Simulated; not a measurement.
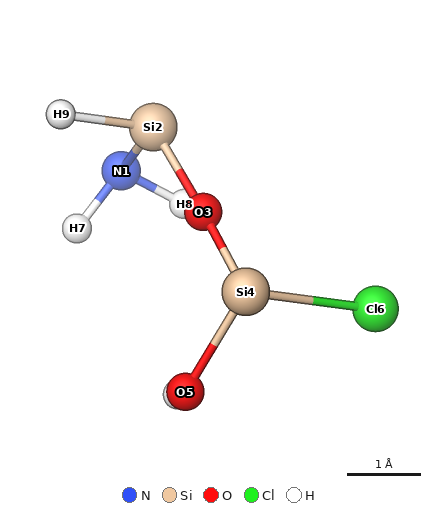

Si2NH4O2Cl, before the relaxation. A ball-and-stick model, seen from a free direction.

The run was meant to prepare an end point of a later path (inversion) calculation, from a guessed geometry; whether the relaxed structure still is that end point isn't judged here.

Level of theory: RKS PBE/def2-SVP.

The input:
```yaml
crystal:
  periodic: [false, false, false]
  atoms:
    - { symbol: "N", position_ang: [0.521, -1.8344, 0.4917] }
    - { symbol: Si, position_ang: [0.9531, -0.3725, 1.3139] }
    - { symbol: O, position_ang: [0.1702, 0.7138, 0.5946] }
    - { symbol: Si, position_ang: [-0.4791, 1.8081, -0.1037] }
    - { symbol: O, position_ang: [-0.4827, 1.3809, -1.7363] }
    - { symbol: Cl, position_ang: [-2.5107, 1.3549, 0.3927] }
    - { symbol: H, position_ang: [0.8053, -1.6792, -0.4798] }
    - { symbol: H, position_ang: [-0.506, -1.7624, 0.4362] }
    - { symbol: H, position_ang: [2.3703, -0.1367, 0.9617] }
    - { symbol: H, position_ang: [-0.7582, 0.4764, -1.8679] }
basis:
  gaussian: { orbitals: def2-SVP }
hamiltonian:
  xc: pbe
relax:
  f_tol: 0.015
  max_steps: 40
output:
  orbitals: {}
```

Command:
```bash
dft run input.yaml --threads 2 --pin off --max-ram 3072MiB --backend cpu --events-out ev --progress --plain --runs-dir out
```

**What does the optimiser find from here?**

Over 23 geometry steps the energy falls by 83.5 kcal/mol. The largest force component goes from 8.1 to 0.0092 eV/Å. The largest move after the best rigid fit is that of H8, 1.69 Å. Largest moves by element: H 1.69 Å, O 1.15 Å, Cl 0.87 Å, N 0.84 Å, Si 0.54 Å. Some distances before and after: O3–Si4 1.451 → 1.926 Å, Si4–O5 1.688 → 1.769 Å, Si2–O3 1.520 → 1.588 Å, N1–Si2 1.732 → 1.676 Å. Among the angles between lasting bonds that change: Si2–O3–Si4 175.5° → 126.9°, Si2–N1–H7 104.7° → 128.3°, N1–Si2–O3 104.5° → 122.1°. Among other motions, groups turn about Si4–O5 by about 55°. Cost: 80 s on 2 threads of Arm Neoverse V1, with other jobs on the host, peak memory 0.16 GiB.

History of the run:

```
step  E − E(0), kcal/mol  largest force component, eV/Å
   0                0.00                         8.0992
   1              -34.39                         3.8251
   2              -52.03                         1.6635
   3              -61.12                         0.9759
   4              -66.69                         0.9281
   5              -68.94                         0.6699
   6              -71.14                         0.5474
   7              -73.35                         1.0222
   8              -74.51                         1.5145
   9              -76.71                         1.1642
  10              -78.77                         0.5841
  11              -80.53                         0.3276
  12              -81.73                         0.3659
  13              -82.32                         0.4952
  14              -82.92                         0.8170
  15              -83.23                         0.3513
  16              -83.35                         0.0856
  17              -83.41                         0.0450
  18              -83.42                         0.0745
  19              -83.44                         0.0319
  20              -83.44                         0.0270
  21              -83.45                         0.0291
  22              -83.45                         0.0185
  23              -83.45                         0.0092
```

The structure at the end:

```xyz
10

N     0.8389   -1.4414   -0.1793
Si    1.0079   -0.2989    1.0350
O     0.3942    1.1611    0.9124
Si   -0.4615    1.9310   -0.6316
O    -0.8851    0.3715   -1.3511
Cl   -2.3929    2.2125    0.3560
H     1.2565   -2.3715   -0.2363
H     0.2129   -1.1145   -0.9499
H     1.9227   -0.6645    2.1519
H    -1.8106    0.1634   -1.1040
```

The end point in the same view:

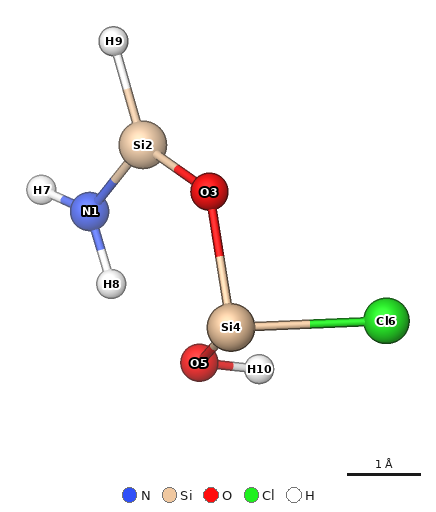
